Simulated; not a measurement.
# A Mg vacancy in spinel MgIn2S4, 55 atoms, charge −2

Wanted: path and barrier of the jump (PBEsol and HSE06).

Program: an electronic-structure code, PAW, plane waves. These are calculated values, not measurements.

### 1 The system as built

55 atoms (16 In, 32 S, 7 Mg); a = 10.759 Å, b = 10.759 Å, c = 10.759 Å, α = 90.00°, β = 90.00°, γ = 90.00°. All atoms were shaken off their sites by about 0.02 Å along each axis. Defect site 1: (0.875, 0.375, 0.375).

Steps to follow: (2) PBEsol relaxation at the single k point (¼, ¼, ¼), on 1 × NVIDIA GB300 Max-Q with 8 threads of Arm Neoverse-V2; (3) HSE06 single point at the single k point (¼, ¼, ¼), on 1 × NVIDIA GB300 Max-Q with 8 threads of Arm Neoverse-V2; (4) PBEsol band at the single k point (¼, ¼, ¼), on 1 × NVIDIA GB300 Max-Q with 8 threads of Arm Neoverse-V2; (5) HSE06 single point at the single k point (¼, ¼, ¼), on 1 × NVIDIA GB300 Max-Q with 8 threads of Arm Neoverse-V2.

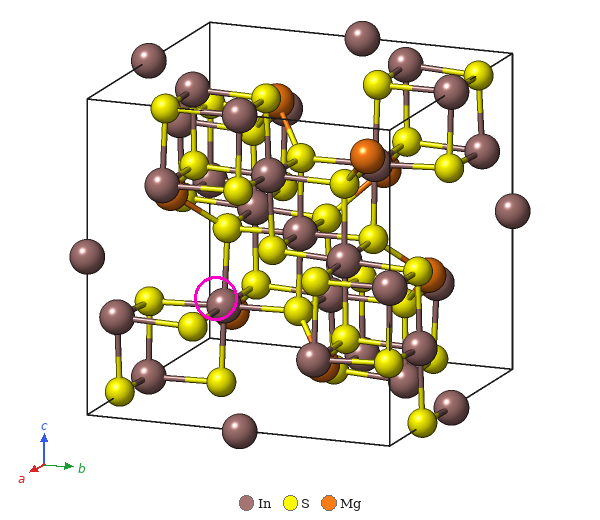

Start, viewed slightly off an axis; indium brown, sulfur yellow, magnesium orange. Rings mark the defect. Atoms on faces are repeated.

### 2 Relaxing the atoms with PBEsol

in.yaml reads:

```yaml
crystal:
  lattice:
    - [10.758524, 0.000000, 0.000000]
    - [0.000000, 10.758524, 0.000000]
    - [0.000000, 0.000000, 10.758524]
  atoms:
    - { symbol: In, position: [0.498544, 0.000737, 0.999296] }
    - { symbol: In, position: [0.752572, 0.249385, 0.994746] }
    - { symbol: In, position: [0.753479, 0.999294, 0.249366] }
    - { symbol: In, position: [0.997334, 0.503200, 0.997043] }
    - { symbol: In, position: [0.251360, 0.749322, 0.000247] }
    - { symbol: In, position: [0.998433, 0.000160, 0.500177] }
    - { symbol: In, position: [0.498393, 0.501430, 0.502475] }
    - { symbol: In, position: [0.251413, 0.250736, 0.499543] }
    - { symbol: In, position: [0.248473, 0.500026, 0.246498] }
    - { symbol: In, position: [0.500326, 0.250451, 0.248991] }
    - { symbol: In, position: [0.749979, 0.749224, 0.500918] }
    - { symbol: In, position: [0.249931, 0.001591, 0.750597] }
    - { symbol: In, position: [0.751776, 0.500553, 0.747914] }
    - { symbol: In, position: [0.001608, 0.750728, 0.248645] }
    - { symbol: In, position: [0.002360, 0.249966, 0.751741] }
    - { symbol: In, position: [0.501675, 0.749580, 0.746058] }
    - { symbol: S, position: [0.507066, 0.006704, 0.240629] }
    - { symbol: S, position: [0.739696, 0.243501, 0.239769] }
    - { symbol: S, position: [0.507532, 0.243925, 0.008228] }
    - { symbol: S, position: [0.741795, 0.003403, 0.010860] }
    - { symbol: S, position: [0.008594, 0.505986, 0.243975] }
    - { symbol: S, position: [0.240602, 0.742187, 0.241990] }
    - { symbol: S, position: [0.007171, 0.741429, 0.008893] }
    - { symbol: S, position: [0.240298, 0.507736, 0.008934] }
    - { symbol: S, position: [0.009909, 0.006777, 0.744344] }
    - { symbol: S, position: [0.244040, 0.242627, 0.739046] }
    - { symbol: S, position: [0.005178, 0.243454, 0.506029] }
    - { symbol: S, position: [0.240036, 0.006893, 0.505086] }
    - { symbol: S, position: [0.255331, 0.257134, 0.256562] }
    - { symbol: S, position: [0.493744, 0.493404, 0.254364] }
    - { symbol: S, position: [0.491611, 0.258183, 0.493230] }
    - { symbol: S, position: [0.259111, 0.491607, 0.490244] }
    - { symbol: S, position: [0.506397, 0.506637, 0.743393] }
    - { symbol: S, position: [0.742519, 0.746416, 0.742422] }
    - { symbol: S, position: [0.508034, 0.746547, 0.510640] }
    - { symbol: S, position: [0.739721, 0.507622, 0.508360] }
    - { symbol: S, position: [0.756890, 0.756612, 0.255639] }
    - { symbol: S, position: [0.988169, 0.992331, 0.258710] }
    - { symbol: S, position: [0.993468, 0.753900, 0.494445] }
    - { symbol: S, position: [0.756426, 0.994872, 0.493277] }
    - { symbol: S, position: [0.757652, 0.256382, 0.756434] }
    - { symbol: S, position: [0.990511, 0.495410, 0.755606] }
    - { symbol: S, position: [0.992410, 0.256340, 0.993275] }
    - { symbol: S, position: [0.758139, 0.493557, 0.992026] }
    - { symbol: S, position: [0.257222, 0.756273, 0.758708] }
    - { symbol: S, position: [0.492336, 0.991013, 0.755887] }
    - { symbol: S, position: [0.492401, 0.754904, 0.996013] }
    - { symbol: S, position: [0.256739, 0.992194, 0.991662] }
    - { symbol: Mg, position: [0.374698, 0.874942, 0.376730] }
    - { symbol: Mg, position: [0.372400, 0.372758, 0.877870] }
    - { symbol: Mg, position: [0.127364, 0.124681, 0.125885] }
    - { symbol: Mg, position: [0.875863, 0.876762, 0.874591] }
    - { symbol: Mg, position: [0.623313, 0.624515, 0.128798] }
    - { symbol: Mg, position: [0.624750, 0.124131, 0.623124] }
    - { symbol: Mg, position: [0.125089, 0.625526, 0.623592] }
  symmetry: { detect: false }
kpoints:
  mp_grid: { grid: [1, 1, 1], shift: [0.25, 0.25, 0.25] }
hamiltonian:
  xc: pbesol
total_charge: -2
scf:
  occupations: { method: fermi_dirac, width: 0.01 }
relax:
  f_tol: 0.03
  max_steps: 80
  escape_saddle: false
  adjacent_minimum: "off"
output:
  forces: true
  eigenvalues: true
  populations: true
  charged_corrections: { epsilon: 13 }
```

Command:

```bash
> dft run in.yaml --threads 8 --pin off --max-ram 118750MiB --runs-dir r --events-out ev --progress --plain --backend cuda --devices 0,
```

Only the run's report was kept, not its log:

```csv
item,value
plane waves,24303
k points,1
bands,291
electrons,472
SCF iterations of the last step,6
free energy (eV),-130138.2118
E at zero smearing (eV),-130138.2118
Fermi energy (eV),6.845
largest force (eV/Å),0.015 on atom 4
monopole term (eV),0.584
```

Wall time 5.6 s (1 × NVIDIA GB300 Max-Q with 8 threads of Arm Neoverse-V2, shared host); peak host memory 2 GiB.

Recorded steps of the relaxation:

```csv
accepted step,energy change (eV),largest force component (eV/Å),SCF cycles
1,0.000,0.930,7
2,-0.246,0.628,6
3,-0.639,0.040,6
4,-0.640,0.014,6
```

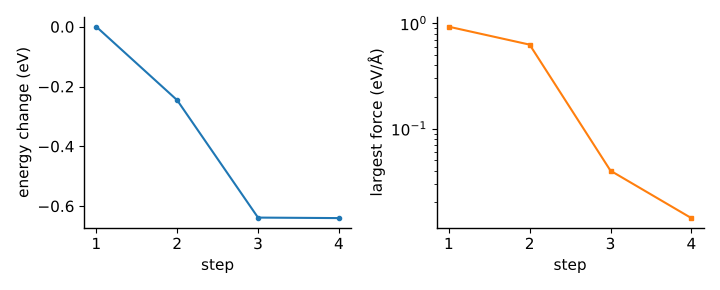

Energy and largest force component along the relaxation.

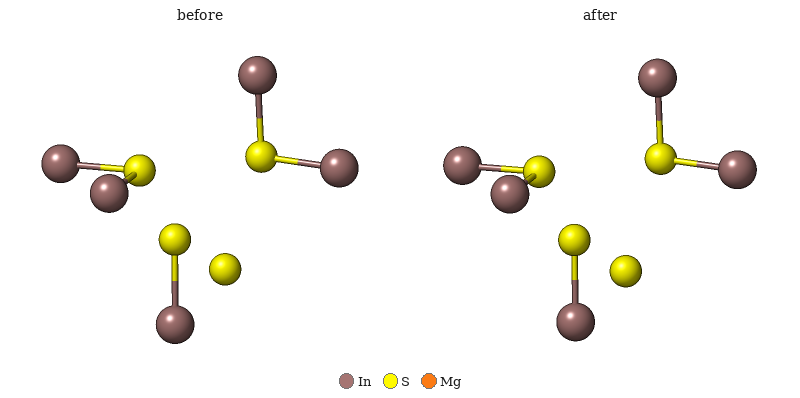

Close-up of the defect before (left) and after (right) the relaxation.

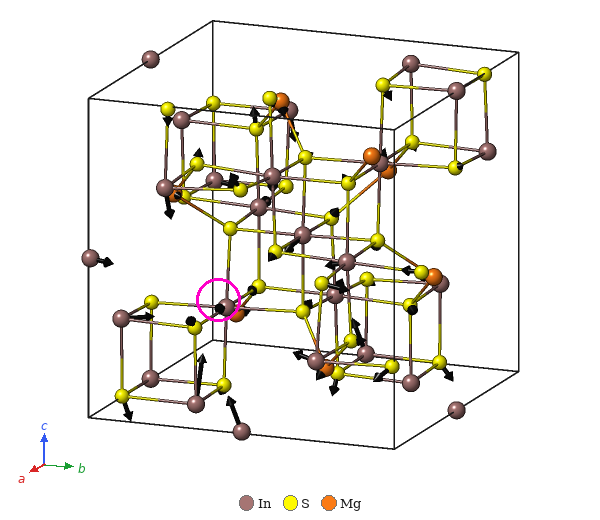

The relaxed cell; black arrows show the larger shifts of the atoms, drawn 14 times longer.

Distances from the vacant site:

```csv
atom,before (Å),after (Å),own shift (Å)
S18,2.497,2.454,0.054
S27,2.440,2.458,0.020
S36,2.492,2.462,0.032
S21,2.457,2.465,0.029
```

Spacing of the frontier levels at the single k point (¼, ¼, ¼): 2.21 eV (5.735 to 7.949 eV).

### 3 Single point with HSE06

in.yaml reads:

```yaml
crystal:
  lattice:
    - [10.758524, 0.000000, 0.000000]
    - [0.000000, 10.758524, 0.000000]
    - [0.000000, 0.000000, 10.758524]
  atoms:
    - { symbol: In, position: [0.499692, 0.000239, 0.000265] }
    - { symbol: In, position: [0.750304, 0.250022, 0.006126] }
    - { symbol: In, position: [0.750066, 0.005883, 0.249862] }
    - { symbol: In, position: [0.998955, 0.500474, 0.005614] }
    - { symbol: In, position: [0.249847, 0.749661, 0.999830] }
    - { symbol: In, position: [0.999286, 0.006049, 0.499753] }
    - { symbol: In, position: [0.505115, 0.499632, 0.500033] }
    - { symbol: In, position: [0.243690, 0.249916, 0.499617] }
    - { symbol: In, position: [0.243873, 0.499804, 0.249389] }
    - { symbol: In, position: [0.506105, 0.250249, 0.250004] }
    - { symbol: In, position: [0.749933, 0.743699, 0.499573] }
    - { symbol: In, position: [0.249639, 0.000089, 0.749516] }
    - { symbol: In, position: [0.749604, 0.499649, 0.743632] }
    - { symbol: In, position: [0.000188, 0.744374, 0.249926] }
    - { symbol: In, position: [0.999896, 0.250307, 0.743970] }
    - { symbol: In, position: [0.500013, 0.750072, 0.749450] }
    - { symbol: S, position: [0.505256, 0.005455, 0.241798] }
    - { symbol: S, position: [0.743287, 0.243277, 0.243316] }
    - { symbol: S, position: [0.505410, 0.241996, 0.005368] }
    - { symbol: S, position: [0.741530, 0.005328, 0.005240] }
    - { symbol: S, position: [0.006890, 0.507281, 0.242299] }
    - { symbol: S, position: [0.244959, 0.744833, 0.241694] }
    - { symbol: S, position: [0.007752, 0.744949, 0.005073] }
    - { symbol: S, position: [0.243838, 0.507760, 0.004666] }
    - { symbol: S, position: [0.007611, 0.005417, 0.744325] }
    - { symbol: S, position: [0.244656, 0.242073, 0.744509] }
    - { symbol: S, position: [0.006644, 0.242742, 0.506843] }
    - { symbol: S, position: [0.244004, 0.005123, 0.507580] }
    - { symbol: S, position: [0.259945, 0.256229, 0.256104] }
    - { symbol: S, position: [0.489373, 0.493685, 0.256344] }
    - { symbol: S, position: [0.489367, 0.256259, 0.493450] }
    - { symbol: S, position: [0.260049, 0.493568, 0.493312] }
    - { symbol: S, position: [0.504809, 0.507904, 0.744448] }
    - { symbol: S, position: [0.741840, 0.744598, 0.744510] }
    - { symbol: S, position: [0.505047, 0.744490, 0.507585] }
    - { symbol: S, position: [0.741858, 0.506635, 0.506617] }
    - { symbol: S, position: [0.756383, 0.760052, 0.256159] }
    - { symbol: S, position: [0.993519, 0.989834, 0.256348] }
    - { symbol: S, position: [0.993520, 0.760473, 0.493562] }
    - { symbol: S, position: [0.756150, 0.989552, 0.493445] }
    - { symbol: S, position: [0.756210, 0.256266, 0.760052] }
    - { symbol: S, position: [0.993169, 0.493950, 0.760228] }
    - { symbol: S, position: [0.993580, 0.256760, 0.989621] }
    - { symbol: S, position: [0.755932, 0.493605, 0.989483] }
    - { symbol: S, position: [0.256661, 0.756841, 0.756525] }
    - { symbol: S, position: [0.492921, 0.993226, 0.757078] }
    - { symbol: S, position: [0.492946, 0.757134, 0.992820] }
    - { symbol: S, position: [0.256846, 0.993128, 0.992776] }
    - { symbol: Mg, position: [0.375092, 0.875202, 0.374906] }
    - { symbol: Mg, position: [0.374967, 0.374808, 0.875206] }
    - { symbol: Mg, position: [0.123308, 0.126709, 0.126206] }
    - { symbol: Mg, position: [0.874640, 0.875265, 0.874657] }
    - { symbol: Mg, position: [0.626183, 0.623284, 0.126602] }
    - { symbol: Mg, position: [0.626513, 0.126529, 0.623166] }
    - { symbol: Mg, position: [0.123008, 0.623318, 0.623042] }
  symmetry: { detect: false }
kpoints:
  mp_grid: { grid: [1, 1, 1], shift: [0.25, 0.25, 0.25] }
hamiltonian:
  xc: hse06
total_charge: -2
scf:
  occupations: { method: fermi_dirac, width: 0.01 }
output:
  forces: true
  eigenvalues: true
  populations: true
  charged_corrections: { epsilon: 13 }
  eigenstates: { kpoints: [[0.25, 0.25, 0.25]], e_range: [-6.0, 6.0], localisation: true }
```

Command:

```bash
> dft run in.yaml --threads 8 --pin off --max-ram 118750MiB --runs-dir r --events-out ev --progress --plain --backend cuda --devices 0,
```

From the report of the run (the log itself wasn't saved):

```csv
item,value
plane waves,24303
k points,1
bands,291
electrons,472
SCF iterations,19
outer exchange loops,2
free energy (eV),-132012.9831
E at zero smearing (eV),-132012.9831
Fermi energy (eV),6.820
largest force (eV/Å),0.130 on atom 18
monopole term (eV),0.584
```

Wall time 23 s (1 × NVIDIA GB300 Max-Q with 8 threads of Arm Neoverse-V2, shared host); peak host memory 3.8 GiB.

Top filled level 5.182 eV, lowest empty level 8.453 eV: 3.27 eV apart at the single k point (¼, ¼, ¼).

The states next to the gap (eigenstates.tsv), from the top filled level:

```csv
level (eV),spin,filling,atoms sharing it,main element,its share,largest atom
-0.17,both,2.00,27.1,S,0.91,–
-0.17,both,2.00,27.1,S,0.91,–
-0.14,both,2.00,25.6,S,0.91,–
0.00,both,2.00,20.9,S,0.91,–
0.00,both,2.00,20.9,S,0.91,–
3.27,both,0.00,37.5,S,0.53,–
3.30,both,0.00,42.7,S,0.55,–
3.30,both,0.00,42.7,S,0.55,–
```

The largest force by HSE06 is 0.13 eV/Å, on S18: the geometry is not this level's minimum.

(Part 1 of 2 ends here.)
